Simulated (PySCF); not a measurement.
# C₄H₉FOSi: NMR shielding calculation

C₄H₉FOSi, computed with GIAO B3LYP/STO-3G NMR shielding, non-relativistic, gas phase (PySCF 2.14.0).

The geometry comes from this level: GFN2-xTB. It belongs to a series of runs on one base structure; here: B3LYP/STO-3G; grid level 3. Figures and captions count atoms from 1; the log counts them from 0 in places.

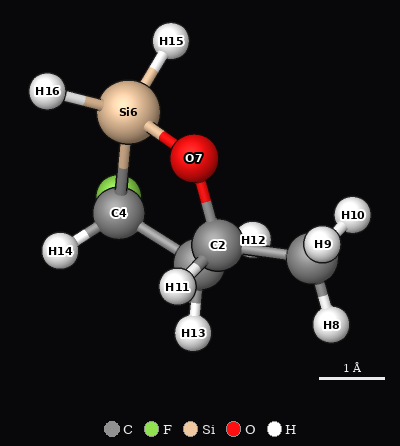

The structure as given in the input (ball-and-stick view, seen at a tilt; atoms are numbered from 1 in the order of the input). Bond lengths as drawn: C–C 1.52 to 1.53 Å, C–F 1.39 Å, C–H 1.09 to 1.10 Å, C–O 1.42 Å, C–Si 1.93 Å, H–Si 1.46 Å and O–Si 1.63 Å.

**Results in brief**

| quantity | value |
| --- | --- |
| outcome | converged |
| total energy | −614.674829 hartree |
| HOMO | −3.51 eV |
| LUMO | 6.10 eV |
| dipole moment | 0.37 D |
| isotropic shielding, C | 166.0 to 212.1 ppm |
| isotropic shielding, F | 442.7 ppm |
| isotropic shielding, Si | 536.5 ppm |
| isotropic shielding, O | 415.9 ppm |
| isotropic shielding, H | 30.4 to 32.2 ppm |
| hardware | 1 CPU thread, shared host |
| wall time | 5.6 s |
| peak memory | 0.47 GiB |

**Remarks**

Settings chosen away from the usual ones: B3LYP/STO-3G; grid level 3.

**The input**
```
{"job": {"kind": "nmr", "xc": "B3LYP", "basis": "STO-3G", "pop": false, "grid": 3}, "charge": 0, "multiplicity": 1}
C      2.130802    -0.303973     0.201496
C      0.726714    -0.031147     0.719407
C     -0.313907    -0.988802     0.130282
C     -1.671875    -0.294908     0.198126
F     -2.519825    -0.806665    -0.772167
Si    -1.186108     1.554034    -0.037625
O      0.362673     1.302586     0.396757
H      2.429226    -1.317912     0.454180
H      2.833044     0.395647     0.646397
H      2.156967    -0.180472    -0.878226
H      0.718754    -0.109300     1.815218
H     -0.085229    -1.162672    -0.923441
H     -0.299369    -1.946525     0.650614
H     -2.172534    -0.493765     1.151860
H     -1.271022     1.973844    -1.428295
H     -1.845909     2.418973     0.931493
```

The first line tells a small driver script what to run in PySCF; the rest is the geometry in Å.

Run as:
```bash
OMP_NUM_THREADS=1 python <driver script> task.json out
```

**Output**
```
coarse grid: 13720 points
cycle   1  E = -614.5838073688  dE =  8.264e-01  |g| = 6.276e-01  |ddm| = 4.911e+00
cycle   2  E = -614.5175316851  dE =  6.628e-02  |g| = 8.549e-01  |ddm| = 2.140e+00
cycle   3  E = -614.7275255401  dE = -2.100e-01  |g| = 5.453e-02  |ddm| = 1.218e+00
cycle   4  E = -614.7285449528  dE = -1.019e-03  |g| = 2.135e-02  |ddm| = 1.340e-01
cycle   5  E = -614.7287085289  dE = -1.636e-04  |g| = 2.812e-03  |ddm| = 3.815e-02
cycle   6  E = -614.7287110058  dE = -2.477e-06  |g| = 5.527e-04  |ddm| = 4.579e-03
final grid: 192272 points
cycle   7  E = -614.6748221267  dE = -4.898e-06  |g| = 4.819e-03  |ddm| = 1.426e-02
cycle   8  E = -614.6748214865  dE =  6.402e-07  |g| = 5.044e-03  |ddm| = 1.298e-02
cycle   9  E = -614.6748292465  dE = -7.760e-06  |g| = 3.870e-04  |ddm| = 6.864e-03
cycle  10  E = -614.6748292956  dE = -4.904e-08  |g| = 2.579e-05  |ddm| = 5.908e-04
cycle  11  E = -614.6748292958  dE = -2.569e-10  |g| = 8.546e-06  |ddm| = 6.245e-05
```

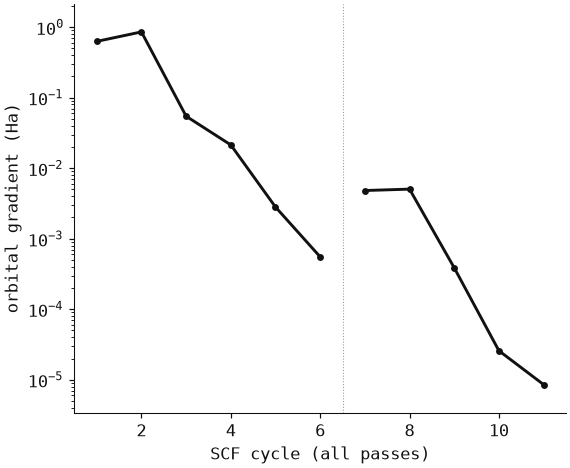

Convergence of the self-consistent field: orbital gradient against the SCF cycle. The dotted line marks the change from a coarse to the final integration grid. The first 6 cycles use a coarse grid, the final grid takes over at cycle 7, and the field converges after 11 cycles in all.

```
converged SCF energy = -614.6748292958

GIAO shielding tensors (ppm)
atom      isotropic    diamagn.    paramagn.     s11        s22        s33       span
  0 C      212.147     244.521     -32.374    201.213    206.476    228.752     27.538
  1 C      168.111     246.329     -78.218    129.102    164.480    210.751     81.649
  2 C      199.488     247.990     -48.501    178.861    203.657    215.946     37.086
  3 C      165.966     250.478     -84.512    123.318    162.123    212.458     89.141
  4 F      442.697     452.807     -10.109    396.881    441.262    489.950     93.069
  5 Si     536.491     869.263    -332.773    448.911    526.081    634.479    185.568
  6 O      415.860     377.649      38.211    336.788    373.873    536.919    200.131
  7 H       32.245      30.303       1.942     26.707     29.705     40.323     13.615
  8 H       31.796      29.714       2.081     26.307     28.695     40.385     14.078
  9 H       32.203      31.473       0.730     27.226     30.426     38.956     11.730
 10 H       31.008      32.197      -1.189     27.212     28.441     37.370     10.158
 11 H       32.101      34.082      -1.981     26.629     31.410     38.265     11.636
 12 H       31.707      32.303      -0.595     25.932     29.424     39.766     13.835
 13 H       30.460      30.914      -0.454     27.256     28.219     35.905      8.649
 14 H       30.412      32.272      -1.859     26.715     27.022     37.501     10.786
 15 H       30.637      31.487      -0.851     26.714     27.170     38.026     11.312
```

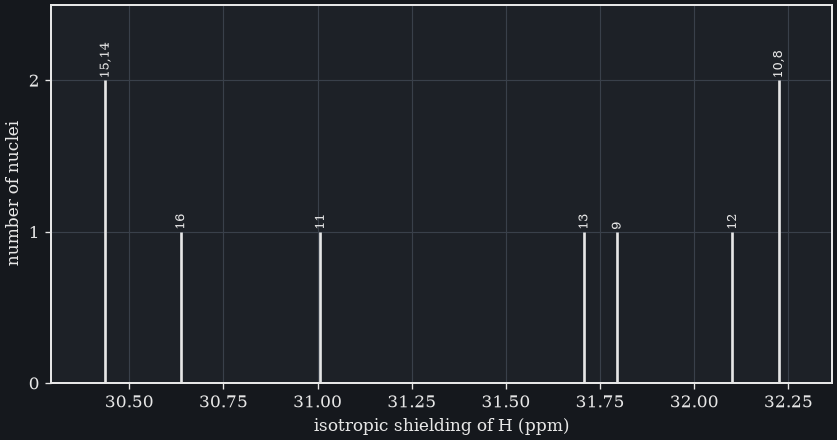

Isotropic shieldings of the hydrogen nuclei in this fixed geometry, labelled by atom number; shielding grows to the right, so chemical shift grows to the left. The least shielded is H15 (30.4 ppm), the most shielded H8 (32.2 ppm).

Hardware used: one thread of Arm Neoverse V1. The machine was shared with other jobs.
